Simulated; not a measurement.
# Scatterers in a linear Tl chain, part 2 of 6

Wanted: T(E), conductance and thermopower of the chain with each of a few defects.

DFT PBE, plane waves, PAW; relaxation of a chain's period (the session's first sound run).

So far. Step 2 (Relaxation of atoms and period): The cell's length comes to 3.027 Å with no moment. That is +12 % against the start, more than a small adjustment.

**3. The perfect wire**

This step: DFT PBE, plane waves, PAW; channels and complex bands of a perfect chain.

At the relaxed period the Bloch states of the perfect chain are found at each energy: those that move forward count the open channels, and those that decay describe how a disturbance dies away inside the wire itself. An energy step of 0.035 eV is under the 0.039 eV that the program asks for its thermal average at 300 K.

input.yaml reads:

```yaml
crystal:
  lattice:
    - [7.5, 0.0, 0.0]
    - [0.0, 7.5, 0.0]
    - [0.0, 0.0, 3.0269014325]
  atoms:
    - { symbol: Tl, position: [0.5, 0.5, 0.0] }
kpoints:
  mp_grid: { grid: [1, 1, 27] }
scf:
  occupations: { method: fermi_dirac, width: 0.05 }
hamiltonian:
  xc: pbe
output:
  transmission:
    e_range: [-2, 2]
    de: 0.035
    kmesh: [1, 1]
    reduced_basis: true
    leads: [[0, 0]]
```

Started as:

```
dft run input.yaml --threads 4 --pin off --max-ram 8192MiB --backend cpu --events-out ev --progress --plain --runs-dir out
```

Numbers of over 12 decimals in the logs are rounded to 6 here.

Output:

```text
[...]
Crystal: 1 atoms, lattice volume = 170.263 Å³
Basis set: ecut = 420 eV, 3339 PW (Γ)
Bands: 11, of which v1, the nominal top of the filled ones, is band 7 counted from 1 (6 counted from 0)
Symmetry: 16 space group operations
[...]
k-points: 14 of 27
[...]
SCF iter   1: F=—  HF=-11443.101341 eV  |F-HF|=—  |Δ(HF+E_count)|=         —  Δρ=9.36e-4  dr2=4.58e-3  ethr=1.77e-3  ⟨swp⟩=5.3  Hψ=923  notcnv=0
[...]
SCF iter   6: F=-11443.103548 eV  HF=-11443.103548 eV  |F-HF|=8.92e-8  |Δ(HF+E_count)|=   1.08e-6  Δρ=3.95e-6  dr2=2.67e-8  ethr=7.69e-10  ⟨swp⟩=5.1  Hψ=632  notcnv=0
SCF 1 converged in 6 iterations: F = -11443.103548 eV  dr2 = 2.67e-8
[...]
transmission: 4 of 24 steps passed
transmission: 8 of 24 steps passed
[...]
transmission: 24 of 24 steps passed
SCF converged after 6 iterations
Free energy (F): -11443.103548 eV
[...]
Internal energy: -11443.077874 eV  (E = F + TS)
E sigma→0 (E₀):  -11443.090711 eV
Entropy (-TS):   -0.025675 eV (-25.675 meV/atom)
Fermi energy:    -0.713070 eV
[...]
--- Band table (eV; the first three rows and the last of 14) ---
  k-point 0: bands = [... 3 lower, -12.4175, -12.4175, -8.2912, -0.8604, -0.8604, 1.3412, 2.8254, 4.6409]
  k-point 1: bands = [... 3 lower, -12.4251, -12.4251, -8.2709, -0.8323, -0.8323, 1.3630, 2.8473, 4.6619]
  k-point 2: bands = [... 3 lower, -12.4474, -12.4474, -8.2093, -0.7486, -0.7486, 1.4284, 2.9129, 4.7247]
  k-point 13: bands = [... 3 lower, -12.6822, -12.1753, -4.6467, -1.8706, 2.4669, 2.4669, 5.1137, 5.6253]
--- Transmission ---
  basis      : 497 plane waves across, 4 finite elements along
  points     : 1, standing for a mesh of 1 x 1
  filling    : by the input's occupations and mesh, since the crystals that have channels conduct as metals do. If one of these is a semiconductor, that mesh has misplaced its level
  energies   : 115 from -2.000000 to 1.990000 eV about the Fermi level, 0.035000 eV apart; the leads are filled to 0.000000 eV, and channels, transmission and decay are at -0.005000 eV
  crystal 0  : Tl1, at the sites [0, 0], period 3.0269 Å: whole cells are its period
    offset         : up to 0.0000 Å between an atom of the period and one for which it stands
    filled         : 13.8 meV over the level at which it is neutral
    channels       : 3.000000e0 a spin
    conductance    : 4.1231e14 S/m² at 300 K; may be off by some 0.0 % by where its bands' edges are placed, 0.2 % from the distance to neutral
```

Wall time 12 s (4 threads of Intel Xeon Platinum 8259CL at 2.50GHz (Skylake/Cascade Lake), shared host); peak memory 0.49 GiB; 41 s of CPU time.

In the SCF lines HF is the Harris–Foulkes energy and dr2 the Hartree energy of the density residual, in eV; the loop may stop once dr2 is under the threshold and the program's other checks hold. Hψ counts applications of the Hamiltonian.

This step gave:

- energy at zero smearing: -11443.0907 eV
- channels at the energy nearest the Fermi level, one spin: 3
- conductance of the lead as this run defines it: 2.993 G₀
- band gap: 0 eV

Table of open channels of the lead, one spin by energy, zero at the Fermi level:

```
energy (eV)  open channels of the lead, one spin
     -1.510                                    0
     -0.985                                    1
     -0.495                                    1
     -0.005                                    3
      0.485                                    3
      1.010                                    3
      1.500                                    3
```

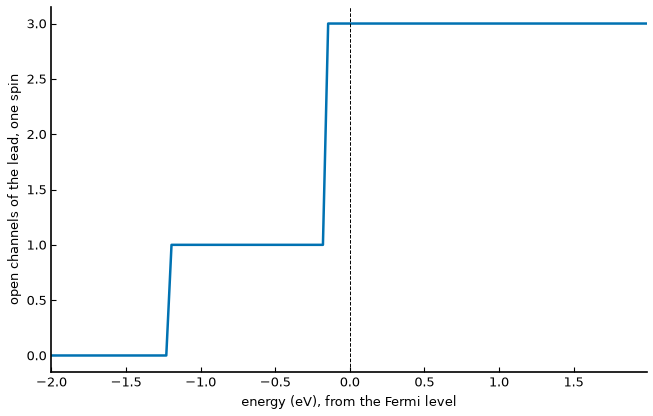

Open channels of the lead, one spin against energy.

The slowest values at each energy, most degenerate partners merged, listed up to 1.5 1/Å. Table of Im kz of the slowest decaying states by energy, zero at the Fermi level:

```csv
energy (eV),decay 1 (Å⁻¹),decay 2 (Å⁻¹),decay 3 (Å⁻¹),decay 4 (Å⁻¹)
-2.000,0.113,0.592,1.05,1.23
-1.510,0.0757,0.515,0.987,1.17
-0.985,0.41,0.910,1.11,1.21
-0.495,0.268,0.833,1.05,1.17
-0.005,0.749,0.980,1.13,1.23
0.485,0.653,0.910,1.08,1.18
1.010,0.532,0.828,1.02,1.11
1.500,0.388,0.743,0.967,1.05
```

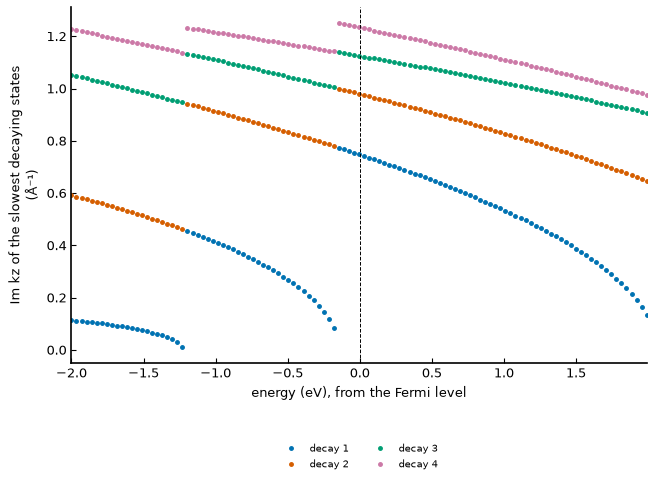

Im kz of the slowest decaying states, plotted against energy.

By hand: the program gives 4.1231 × 10^14 S/m² over the cell's cross-section of 56.25 Å² = 5.625 × 10^-19 m², so one cell conducts 2.319 × 10^-4 S. Divided by G0 = 2e²/h = 7.748 × 10^-5 S this is 2.99 G0, a resistance of 4.31 kΩ.

At the computed energy nearest the Fermi level there are 3 channels a spin, and the thermal average gives 2.99 G₀.

**4. Relaxing the junction, 14 atoms, spin none, defect HH set into the chain**

This step: DFT PBE, plane waves, PAW; relaxation of a junction in a chain, ends held.

System of this step: linear Tl chain, HH set into the chain. The cell holds 14 atoms: 12 Tl and 2 H. Its edges and angles: a = 7.500 Å, b = 7.500 Å, c = 37.820 Å, α = 90.0°, β = 90.0°, γ = 90.0°. Regions: held atoms, 7 atoms (7 Tl); free atoms, 7 atoms (5 Tl and 2 H). Vacuum lies along a and b. The structure's axis is c.

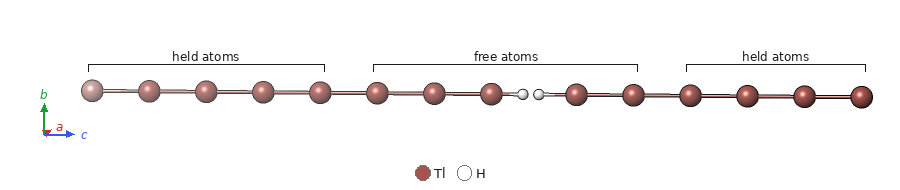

The cell of this step (thallium brown, hydrogen white). Some periodic images of atoms are drawn too.

7 atoms at the defect are free to relax, while 7 stay where the perfect chain has them, so that the ends still repeat as a lead.

input.yaml reads:

```yaml
crystal:
  lattice:
    - [7.5, 0.0, 0.0]
    - [0.0, 7.5, 0.0]
    - [0.0, 0.0, 37.81981719]
  atoms:
    - { symbol: Tl, position: [0.5, 0.5, 0.0] }
    - { symbol: Tl, position: [0.5, 0.5, 0.080034798] }
    - { symbol: Tl, position: [0.5, 0.5, 0.160069596] }
    - { symbol: Tl, position: [0.5, 0.5, 0.240104394] }
    - { symbol: Tl, position: [0.5, 0.5, 0.320139192] }
    - { symbol: Tl, position: [0.5, 0.5, 0.40017399] }
    - { symbol: Tl, position: [0.5, 0.5, 0.480208789] }
    - { symbol: Tl, position: [0.5, 0.5, 0.59982601] }
    - { symbol: Tl, position: [0.5, 0.5, 0.679860808] }
    - { symbol: Tl, position: [0.5, 0.5, 0.759895606] }
    - { symbol: Tl, position: [0.5, 0.5, 0.839930404] }
    - { symbol: Tl, position: [0.5, 0.5, 0.919965202] }
    - { symbol: H, position: [0.5, 0.5, 0.524418415] }
    - { symbol: H, position: [0.5, 0.5, 0.546893405] }
kpoints:
  mp_grid: { grid: [1, 1, 2] }
scf:
  occupations: { method: fermi_dirac, width: 0.05 }
hamiltonian:
  xc: pbe
relax:
  constraints: [{ sites: [0, 1, 2, 3, 9, 10, 11] }]
  f_tol: 0.03
  max_steps: 40
```

Output:

```text
[...]
Crystal: 14 atoms, lattice volume = 2127.365 Å³
Basis set: ecut = 420 eV, 41647 PW (Γ), exchange–correlation on 108×108×512 points (8 copies of the dense FFT grid, shifted against one another)
Bands: 95, of which v1, the nominal top of the filled ones, is band 79 counted from 1 (78 counted from 0)
Symmetry: 8 space group operations
[...]
k-points: 2
[...]
SCF iter   1: F=—  HF=-137347.356548 eV  |F-HF|=—  |Δ(HF+E_count)|=         —  Δρ=3.05e-3  dr2=7.65e0  ethr=1.77e-3  ⟨swp⟩=5.0  Hψ=747  notcnv=0
[...]
SCF iter  10: F=-137347.048084 eV  HF=-137347.048089 eV  |F-HF|=4.47e-6  |Δ(HF+E_count)|=   1.34e-6  Δρ=8.77e-6  dr2=7.37e-6  ethr=1.42e-8  ⟨swp⟩=4.5  Hψ=684  notcnv=0
SCF 1 converged in 10 iterations: F = -137347.048084 eV  dr2 = 7.37e-6
[...]
relax step   1: F+E_penalty+E_count = -137347.04808439 eV  Δ(F+E_penalty+E_count) = +0.000e0 eV  max|allowed force component| = 3.798e0 eV/Å  Δτ_max = 0.0000 Å  (10 SCF iters, dr2 threshold 2.25e-5 eV, accepted)
[...]
SCF iter   8: F=-137347.666710 eV  HF=-137347.666747 eV  |F-HF|=3.75e-5  |Δ(HF+E_count)|=   8.87e-6  Δρ=2.00e-5  dr2=5.31e-5  ethr=6.33e-8  ⟨swp⟩=2.5  Hψ=586  notcnv=0
SCF 2 converged in 8 iterations: F = -137347.666710 eV  dr2 = 5.31e-5
relax step   2: F+E_penalty+E_count = -137347.66670971 eV  Δ(F+E_penalty+E_count) = -6.186e-1 eV  max|allowed force component| = 1.230e0 eV/Å  Δτ_max = 0.1948 Å  (8 SCF iters, dr2 threshold 1.00e-4 eV, accepted)
[...]
SCF iter   9: F=-137347.936512 eV  HF=-137347.936526 eV  |F-HF|=1.37e-5  |Δ(HF+E_count)|=   7.30e-6  Δρ=1.20e-5  dr2=1.90e-5  ethr=5.99e-8  ⟨swp⟩=3.0  Hψ=586  notcnv=0
SCF 3 converged in 9 iterations: F = -137347.936512 eV  dr2 = 1.90e-5
relax step   3: F+E_penalty+E_count = -137347.93651232 eV  Δ(F+E_penalty+E_count) = -2.698e-1 eV  max|allowed force component| = 9.577e-1 eV/Å  Δτ_max = 0.1958 Å  (9 SCF iters, dr2 threshold 9.46e-5 eV, accepted)
[...]
relax step   4: F+E_penalty+E_count = -137347.99275399 eV  Δ(F+E_penalty+E_count) = -5.624e-2 eV  max|allowed force component| = 1.463e0 eV/Å  Δτ_max = 0.1657 Å  (7 SCF iters, dr2 threshold 9.62e-5 eV, accepted)
[...]
relax step   5: F+E_penalty+E_count = -137348.02539455 eV  Δ(F+E_penalty+E_count) = -3.264e-2 eV  max|allowed force component| = 8.171e-2 eV/Å  Δτ_max = 0.0670 Å  (5 SCF iters, dr2 threshold 1.00e-4 eV, accepted)
[...]
relax step   6: F+E_penalty+E_count = -137348.02567123 eV  Δ(F+E_penalty+E_count) = -2.767e-4 eV  max|allowed force component| = 5.589e-2 eV/Å  Δτ_max = 0.0188 Å  (9 SCF iters, accepted)
SCF iter   1: F=—  HF=-137348.026400 eV  |F-HF|=—  |Δ(HF+E_count)|=         —  Δρ=1.53e-4  dr2=1.16e-2  ethr=6.71e-5  ⟨swp⟩=2.0  Hψ=304  notcnv=0  defer=1
[...]
SCF iter   8: F=-137348.025914 eV  HF=-137348.025914 eV  |F-HF|=7.39e-8  |Δ(HF+E_count)|=   7.92e-9  Δρ=7.78e-7  dr2=8.18e-8  ethr=6.33e-11  ⟨swp⟩=4.0  Hψ=559  notcnv=0
SCF 7 converged in 8 iterations: F = -137348.025914 eV  dr2 = 8.18e-8
relax step   7: F+E_penalty+E_count = -137348.02591396 eV  Δ(F+E_penalty+E_count) = -2.427e-4 eV  max|allowed force component| = 3.735e-3 eV/Å  Δτ_max = 0.0062 Å  (8 SCF iters, accepted)
SCF converged after 8 iterations
Free energy (F): -137348.025914 eV
[...]
Internal energy: -137347.738135 eV  (E = F + TS)
E sigma→0 (E₀):  -137347.882025 eV
Entropy (-TS):   -0.287779 eV (-20.556 meV/atom)
Fermi energy:    -0.804964 eV
[...]
--- Forces (eV/Å), atoms counted from 1 ---
  atom   1  Tl    -0.00000000     0.00000000    -0.02314948
  atom   2  Tl     0.00000000     0.00000000     0.00159637
  atom   3  Tl     0.00000000     0.00000000     0.14743126
  atom   4  Tl     0.00000000     0.00000000    -0.53943486
  atom   5  Tl    -0.00000000     0.00000000    -0.00373520
  atom   6  Tl    -0.00000000     0.00000000     0.00126440
  atom   7  Tl    -0.00000000     0.00000000    -0.00009894
  atom   8  Tl    -0.00000000     0.00000000    -0.00023812
  atom   9  Tl    -0.00000000     0.00000000     0.00033779
  atom  10  Tl    -0.00000000     0.00000000     0.64123236
  atom  11  Tl    -0.00000000     0.00000000    -0.17876638
  atom  12  Tl    -0.00000000     0.00000000    -0.04747072
  atom  13  H      0.00000000     0.00000000     0.00142641
  atom  14  H     -0.00000000     0.00000000    -0.00042136
  max |Σ_I F_I| component: 2.65e-5 eV/Å
--- Relaxed structure (7 steps of the walk, 7 accepted, 0 SCFs on fresh bases) ---
  F+E_penalty+E_count = -137348.02591396 eV   max|allowed force component| = 3.735e-3 eV/Å
  atoms:
    - { symbol: Tl, position: [0.5, 0.5, 0.0] }
    - { symbol: Tl, position: [0.5, 0.5, 0.080034798] }
    - { symbol: Tl, position: [0.5, 0.5, 0.160069596] }
    - { symbol: Tl, position: [0.5, 0.5, 0.240104] }
    - { symbol: Tl, position: [0.5, 0.5, 0.314781] }
    - { symbol: Tl, position: [0.5, 0.5, 0.388730] }
    - { symbol: Tl, position: [0.5, 0.5, 0.465022] }
    - { symbol: Tl, position: [0.5, 0.5, 0.609149] }
    - { symbol: Tl, position: [0.5, 0.5, 0.685405] }
    - { symbol: Tl, position: [0.5, 0.5, 0.759896] }
    - { symbol: Tl, position: [0.5, 0.5, 0.839930404] }
    - { symbol: Tl, position: [0.5, 0.5, 0.919965] }
    - { symbol: H, position: [0.5, 0.5, 0.526888] }
    - { symbol: H, position: [0.5, 0.5, 0.547340] }
```

Run time: 54 s. Hardware: 4 threads; peak memory 2.4 GiB; 3.3 min of CPU time.

Relaxation path:

| step | energy less that of the first step (eV) | largest force component (eV/Å) |
| --- | --- | --- |
| 1 | 0.0000 | 3.7982 |
| 2 | -0.6186 | 1.2302 |
| 3 | -0.8884 | 0.9577 |
| 4 | -0.9447 | 1.4628 |
| 5 | -0.9773 | 0.0817 |
| 6 | -0.9776 | 0.0559 |
| 7 | -0.9778 | 0.0037 |

The run keeps the 8 symmetry operations that it works with, so distortions that break them were not tested.

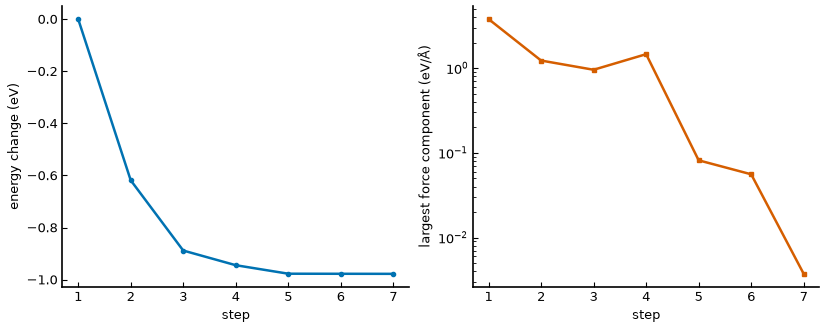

Energy and largest force along the relaxation.

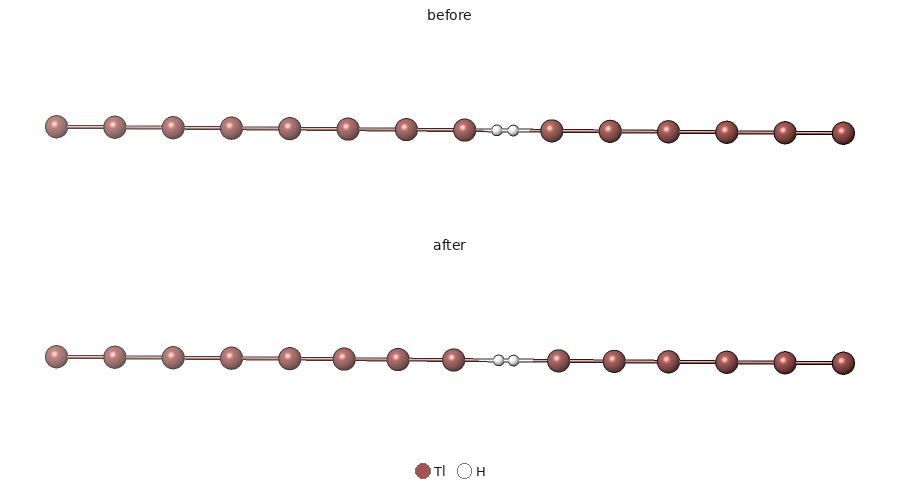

Before and after, at one scale.

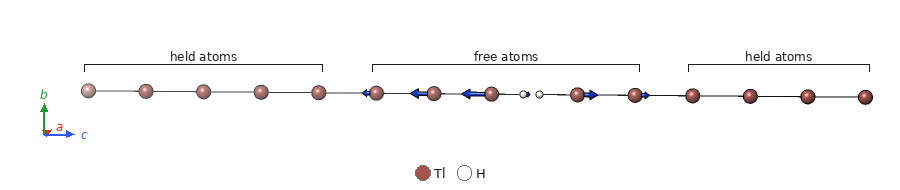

Displacements in the relaxation, exaggerated; the longest in the cell stands for 0.57 Å. Some periodic images of atoms are drawn too.

The atoms that moved most (Å):

| atom | dx | dy | dz | length |
| --- | --- | --- | --- | --- |
| Tl7 | 0.000 | 0.000 | -0.574 | 0.574 |
| Tl6 | 0.000 | 0.000 | -0.433 | 0.433 |
| Tl8 | 0.000 | 0.000 | 0.353 | 0.353 |
| Tl9 | 0.000 | 0.000 | 0.210 | 0.210 |
| Tl5 | 0.000 | 0.000 | -0.203 | 0.203 |
| H13 | 0.000 | 0.000 | 0.093 | 0.093 |
| H14 | 0.000 | 0.000 | 0.017 | 0.017 |

This step gave:

```yaml
energy_at_zero_smearing: -137347.8820 eV
```

The largest force component on a free atom ends at 0.004 eV/Å, under the limit of 0.03. The first H ends nearest to H at 0.77 Å. 1 atom of the wire itself, hydrogen apart, moved by over 0.45 Å, up to 0.57 Å.

(Part 2 of 6 ends here.)

[Logs are printed without paths, hosts, clocks, repeated set-up lines and the standing remarks that a program may print on its own settings, such as how far it seeks lower states.]

[Hosts, paths, dates, database ids (printed as entryN), source tags and the programs' standing remarks are cut or masked in the printed files.]
